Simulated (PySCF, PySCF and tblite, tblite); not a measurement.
# C7H11N: a path driven as pyramidal inversion, and NMR exchange, part 2 of 2

PySCF and tblite. Atoms count from 0. Earlier steps stand in the parts before.

## 7. Shieldings, saddle of leg 1: CAM-B3LYP/pcSseg-1

Job settings and geometry (Å):

```
{"job": {"kind": "nmr", "xc": "CAM-B3LYP", "basis": "pcSseg-1", "pop": false}, "charge": 0, "multiplicity": 1}
C     -1.959530     1.263178    -2.038572
C     -1.358744     0.692119    -1.174281
C     -0.620423    -0.044244    -0.155710
C     -1.264332     0.208858     1.210977
N     -0.410595    -1.431499    -0.477082
C      1.017956    -1.374253    -0.547734
C      0.927306     0.139558    -0.271265
C      1.683653     0.655481     0.936254
H     -2.489067     1.773749    -2.787408
H     -0.784152    -0.398969     1.972754
H     -1.183768     1.258902     1.480202
H     -2.318341    -0.058687     1.167388
H     -1.053822    -2.188080    -0.581448
H      1.540438    -1.944202     0.234969
H      1.447310    -1.645919    -1.521728
H      1.183884     0.735851    -1.148711
H      1.402872     1.684101     1.151793
H      2.752938     0.626617     0.734587
H      1.486419     0.047439     1.815015
```

Output:

```text
coarse grid: 15488 points
cycle   1  E = -327.6631169906  dE =  1.374e+00  |g| = 4.456e-01  |ddm| = 3.992e+00
cycle   2  E = -327.6852302900  dE = -2.211e-02  |g| = 3.674e-01  |ddm| = 8.113e-01
cycle   3  E = -327.7132592754  dE = -2.803e-02  |g| = 5.399e-02  |ddm| = 2.799e-01
cycle   4  E = -327.7136601793  dE = -4.009e-04  |g| = 3.322e-02  |ddm| = 7.741e-02
cycle   5  E = -327.7138966801  dE = -2.365e-04  |g| = 9.087e-03  |ddm| = 3.329e-02
cycle   6  E = -327.7139144703  dE = -1.779e-05  |g| = 2.461e-03  |ddm| = 7.756e-03
cycle   7  E = -327.7139158330  dE = -1.363e-06  |g| = 6.231e-04  |ddm| = 2.566e-03
final grid: 148544 points
cycle   8  E = -327.7833206488  dE = -3.987e-05  |g| = 4.296e-03  |ddm| = 2.904e-02
cycle   9  E = -327.7833218227  dE = -1.174e-06  |g| = 3.795e-03  |ddm| = 8.343e-03
cycle  10  E = -327.7833252561  dE = -3.433e-06  |g| = 3.504e-04  |ddm| = 3.873e-03
cycle  11  E = -327.7833252736  dE = -1.750e-08  |g| = 2.367e-04  |ddm| = 6.329e-04
cycle  12  E = -327.7833252853  dE = -1.167e-08  |g| = 7.817e-05  |ddm| = 2.136e-04
cycle  13  E = -327.7833252867  dE = -1.427e-09  |g| = 1.470e-05  |ddm| = 8.354e-05
cycle  14  E = -327.7833252867  dE = -4.729e-11  |g| = 4.778e-06  |ddm| = 1.832e-05
converged SCF energy = -327.7833252867

GIAO shielding tensors (ppm)
atom      isotropic    diamagn.    paramagn.     s11        s22        s33       span
  0 C      107.623     258.428    -150.805     44.257     50.404    228.209    183.952
  1 C       87.860     262.114    -174.254    -27.400    -15.633    306.614    334.014
  2 C      126.700     238.566    -111.866    115.018    117.240    147.842     32.824
  3 C      156.659     243.941     -87.282    134.680    153.633    181.664     46.985
  4 N      232.380     323.540     -91.160    168.017    223.585    305.538    137.521
  5 C      130.295     244.821    -114.525    115.420    119.380    156.086     40.666
  6 C      143.343     247.235    -103.892    126.523    138.033    165.475     38.953
  7 C      168.264     244.470     -76.206    158.093    164.407    182.294     24.201
  8 H       29.880      34.234      -4.354     25.240     25.276     39.125     13.885
  9 H       30.392      30.325       0.066     26.373     29.676     35.127      8.754
 10 H       30.546      29.397       1.149     27.459     28.098     36.080      8.621
 11 H       30.330      28.639       1.691     26.835     28.916     35.240      8.405
 12 H       31.293      33.714      -2.421     23.652     28.975     41.251     17.598
 13 H       28.279      29.923      -1.644     25.495     25.830     33.511      8.016
 14 H       27.564      29.093      -1.529     23.895     25.726     33.070      9.175
 15 H       28.941      31.246      -2.305     24.865     29.395     32.564      7.699
 16 H       30.575      29.360       1.214     26.504     28.396     36.824     10.320
 17 H       30.664      27.902       2.763     26.182     28.023     37.787     11.606
 18 H       30.584      30.140       0.444     26.295     30.009     35.449      9.154
```

It took 1.9 min on 1 thread of Intel Xeon at 2.50GHz, shared host; peak memory 0.94 GiB.

In short: HOMO -7.33 eV, LUMO 2.26 eV; dipole 0.71 D.

## 8. Shieldings, end: CAM-B3LYP/pcSseg-1

Job settings and geometry (Å):

```
{"job": {"kind": "nmr", "xc": "CAM-B3LYP", "basis": "pcSseg-1", "pop": false}, "charge": 0, "multiplicity": 1}
C     -1.947505     1.477093    -1.946024
C     -1.353587     0.775215    -1.179498
C     -0.614759    -0.061782    -0.251585
C     -1.242175     0.037821     1.138762
N     -0.434911    -1.438956    -0.746187
C      0.993494    -1.419184    -0.441812
C      0.931550     0.110277    -0.313026
C      1.657910     0.764826     0.843833
H     -2.472787     2.087181    -2.618905
H     -0.743033    -0.634168     1.834174
H     -1.173185     1.055654     1.514935
H     -2.293891    -0.238909     1.080532
H     -0.998115    -2.151138    -0.296671
H      1.275803    -1.911325     0.497320
H      1.604443    -1.822230    -1.252344
H      1.211721     0.595384    -1.249494
H      1.376244     1.812850     0.922235
H      2.732161     0.709536     0.677705
H      1.434740     0.272985     1.787360
```

Output:

```text
coarse grid: 15488 points
cycle   1  E = -327.6693882425  dE =  1.322e+00  |g| = 4.497e-01  |ddm| = 4.029e+00
cycle   2  E = -327.6930358795  dE = -2.365e-02  |g| = 3.639e-01  |ddm| = 1.069e+00
cycle   3  E = -327.7205953749  dE = -2.756e-02  |g| = 6.020e-02  |ddm| = 3.857e-01
cycle   4  E = -327.7211444324  dE = -5.491e-04  |g| = 3.246e-02  |ddm| = 7.612e-02
cycle   5  E = -327.7213652612  dE = -2.208e-04  |g| = 1.023e-02  |ddm| = 3.398e-02
cycle   6  E = -327.7213873578  dE = -2.210e-05  |g| = 3.198e-03  |ddm| = 9.190e-03
cycle   7  E = -327.7213897041  dE = -2.346e-06  |g| = 6.272e-04  |ddm| = 3.261e-03
final grid: 148544 points
cycle   8  E = -327.7905850947  dE = -4.026e-05  |g| = 4.376e-03  |ddm| = 4.063e-02
cycle   9  E = -327.7905864388  dE = -1.344e-06  |g| = 3.805e-03  |ddm| = 8.866e-03
cycle  10  E = -327.7905899488  dE = -3.510e-06  |g| = 4.100e-04  |ddm| = 3.687e-03
cycle  11  E = -327.7905899718  dE = -2.300e-08  |g| = 2.834e-04  |ddm| = 7.837e-04
cycle  12  E = -327.7905899894  dE = -1.760e-08  |g| = 8.234e-05  |ddm| = 2.597e-04
cycle  13  E = -327.7905899910  dE = -1.623e-09  |g| = 1.279e-05  |ddm| = 9.635e-05
cycle  14  E = -327.7905899910  dE = -4.877e-11  |g| = 3.801e-06  |ddm| = 2.204e-05
converged SCF energy = -327.7905899910

GIAO shielding tensors (ppm)
atom      isotropic    diamagn.    paramagn.     s11        s22        s33       span
  0 C      107.170     258.912    -151.742     41.324     49.987    230.199    188.875
  1 C       88.673     259.386    -170.713    -27.432    -13.295    306.746    334.179
  2 C      128.056     242.713    -114.656    110.817    123.397    149.954     39.137
  3 C      159.897     244.789     -84.892    141.567    157.962    180.163     38.596
  4 N      208.630     320.401    -111.770    167.909    196.483    261.498     93.590
  5 C      132.575     247.615    -115.040    114.082    121.827    161.816     47.734
  6 C      143.918     246.595    -102.677    127.450    138.594    165.710     38.259
  7 C      169.456     244.499     -75.043    158.261    165.658    184.448     26.187
  8 H       29.914      34.344      -4.430     25.170     25.212     39.360     14.190
  9 H       30.410      30.936      -0.526     26.399     29.398     35.434      9.035
 10 H       30.485      29.558       0.926     27.149     28.348     35.957      8.807
 11 H       30.369      28.925       1.444     26.817     28.596     35.695      8.878
 12 H       31.289      32.975      -1.686     25.095     29.206     39.565     14.470
 13 H       28.611      31.136      -2.525     26.176     26.720     32.937      6.761
 14 H       28.115      29.222      -1.106     24.252     25.992     34.102      9.850
 15 H       28.968      31.327      -2.359     25.396     29.026     32.482      7.086
 16 H       30.626      29.344       1.282     26.526     28.257     37.094     10.568
 17 H       30.706      27.917       2.790     26.220     27.978     37.921     11.701
 18 H       30.775      30.319       0.457     26.375     30.586     35.366      8.991
```

Wall time 1.8 min (1 thread of Intel Xeon at 2.50GHz, shared host); peak memory 1.1 GiB.

Key values: HOMO -7.96 eV, LUMO 2.17 eV; dipole 1.79 D.

## 9. Kinetics and line shapes

Job settings and geometry (Å):

```
{"job": {"smiles": "C#C[C@@]1(C)NC[C@@H]1C", "charge": 0, "mult": 1, "motion": "inversion", "what": "nitrogen in a small ring", "atoms": [4], "drives": [{"terms": [["t", [12, 2, 5, 4], 0.3333333333333333], ["t", [2, 5, 12, 4], 0.3333333333333333], ["t", [5, 12, 2, 4], 0.3333333333333333]], "neg": true, "n": 8}], "study": "path", "level": {"kind": "nmr", "xc": "CAM-B3LYP", "basis": "pcSseg-1"}, "fields": [400, 500, 800], "first": 3, "seed": 151, "kind": "path"}, "charge": 0, "multiplicity": 1}
C     -1.936588     0.948721    -2.135170
C     -1.341140     0.556910    -1.172512
C     -0.607303    -0.012776    -0.055442
C     -1.276329     0.377455     1.257543
N     -0.379988    -1.464629    -0.183137
C      0.981831    -1.261131    -0.674779
C      0.926801     0.205591    -0.216911
C      1.710669     0.504094     1.046178
H     -2.465993     1.322131    -2.960719
H     -0.792893    -0.128696     2.086678
H     -1.220760     1.453762     1.402389
H     -2.322591     0.080467     1.232716
H     -1.017798    -1.966663    -0.790208
H      1.708167    -1.895880    -0.161426
H      1.107220    -1.373730    -1.757636
H      1.177997     0.931089    -0.993387
H      1.447399     1.482535     1.441580
H      2.775831     0.498496     0.821718
H      1.515663    -0.248496     1.805064
```

Output:

```text
stationary points (kcal/mol above the start)
  n  kind          group   xTB      DFT    lowest mode
  0  minimum      C1       0.00     0.00      73.4
  1  saddle       C1       5.45     5.75    -588.5
  2  minimum      C1       0.91     1.15      92.4

GFN2-xTB energies: T/K, barrier G, reaction G (kcal/mol), k forward, k back (1/s)
 150.00     4.42     0.94   1.15e+06    2.7e+07
 200.00     4.42     0.95   6.15e+07   6.67e+08
 250.00     4.43     0.95   7.02e+08   4.76e+09
 298.15     4.44     0.95   3.47e+09   1.73e+10
 350.00     4.45     0.95   1.21e+10   4.75e+10
 400.00     4.47     0.95      3e+10   9.89e+10
 500.00     4.53     0.94   1.09e+11    2.8e+11

CAM-B3LYP/pcSseg-1 + D3(BJ) energies: T/K, barrier G, reaction G (kcal/mol), k forward, k back (1/s)
 150.00     4.72     1.18   4.21e+05    2.2e+07
 200.00     4.72     1.18    2.9e+07   5.72e+08
 250.00     4.73     1.19   3.85e+08   4.21e+09
 298.15     4.74     1.19    2.1e+09   1.56e+10
 350.00     4.75     1.19   7.87e+09   4.35e+10
 400.00     4.77     1.19   2.06e+10   9.16e+10
 500.00     4.83     1.18   8.06e+10   2.64e+11
```

Barriers by level (kcal/mol; entropies in cal/(mol K)). Zero-point and thermal terms come from xTB in every row. ΔG‡ leaves symmetry out; the rate counts one path; effective ΔG‡, where given, is the barrier that would give that rate by Eyring's equation alone:

| level | ΔE‡ | with zero-point | ΔH‡ | ΔS‡ | ΔG‡ (298 K) | ΔE of reaction | k at 298 K (1/s) | effective ΔG‡ |
| --- | --- | --- | --- | --- | --- | --- | --- | --- |
| GFN2-xTB | 5.45 | 4.41 | 4.32 | -0.4 | 4.44 | 0.91 | 3.5e+09 | 4.44 |
| CAM-B3LYP/pcSseg-1 + D3(BJ) | 5.75 | 4.70 | 4.61 | -0.4 | 4.74 | 1.15 | 2.1e+09 | 4.74 |

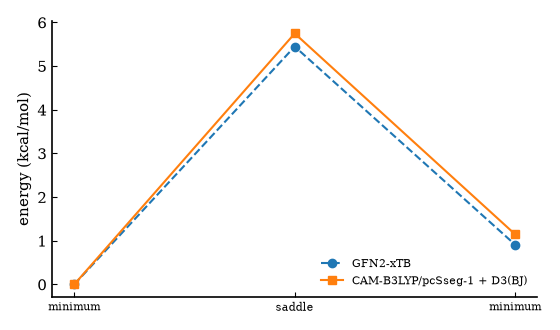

The xTB stationary points, at both levels.

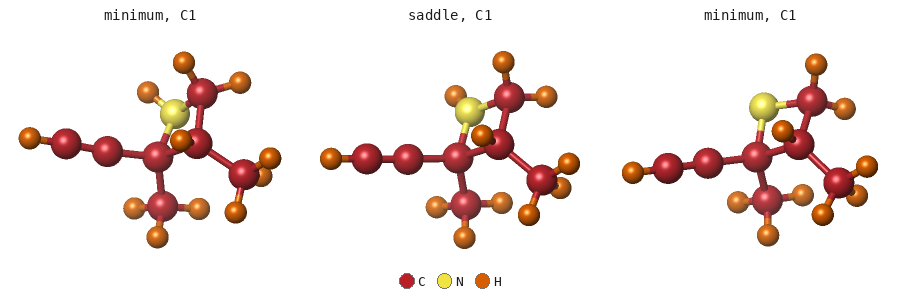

The stationary points in order.

Sites that the driver pairs across this motion, and where their lines would merge (no couplings; faster rotations or exchange between molecules can average them sooner):

| nucleus | sites: shielding (ppm) | proton frequency (MHz) | spread (Hz) | coalescence (K) | lines at 298 K |
| --- | --- | --- | --- | --- | --- |
| $^{13}$C | C3: 157.2; C3 (end): 159.9 | 800 | 549 | not given | – |
| $^{15}$N | N4: 202.1; N4 (end): 208.6 | 800 | 526 | not given | – |
| $^{13}$C | C7: 167.3; C7 (end): 169.5 | 800 | 434 | not given | – |
| $^{1}$H | H12: 30.81; H12 (end): 31.29 | 800 | 381 | not given | – |
| $^{1}$H | H15: 29.35; H15 (end): 28.97 | 800 | 305 | not given | – |
| $^{1}$H | H14: 27.75; H14 (end): 28.11 | 800 | 293 | not given | – |
| $^{13}$C | C1: 87.3; C1 (end): 88.7 | 800 | 285 | not given | – |
| $^{13}$C | C0: 106.1; C0 (end): 107.2 | 800 | 223 | not given | – |

A dash: the driver gave no coalescence for this row (it judged the minor form too scarce).

Rows that set an atom against itself at the end compare its shielding in the two forms.

## 10. Summary of results

This closing draws on all 2 parts.

| quantity | value |
| --- | --- |
| barrier (CAM-B3LYP/pcSseg-1 + D3(BJ)) | ΔE‡ 5.8, ΔG‡(298 K) 4.7 kcal/mol |
| barrier (GFN2-xTB) | ΔE‡ 5.5 kcal/mol |
| rate at 298 K | 2.1e+09 s⁻¹ |
| end of the path | 1.1 kcal/mol from the start |
| stages that failed or stayed incomplete | 1 |

**Reading.** DFT puts the top 5.8 kcal/mol above the start (xTB: 5.5); the rate from the DFT barrier is 2.1e+09 s⁻¹ at 298 K. An error of 1.4 kcal/mol changes that rate tenfold.
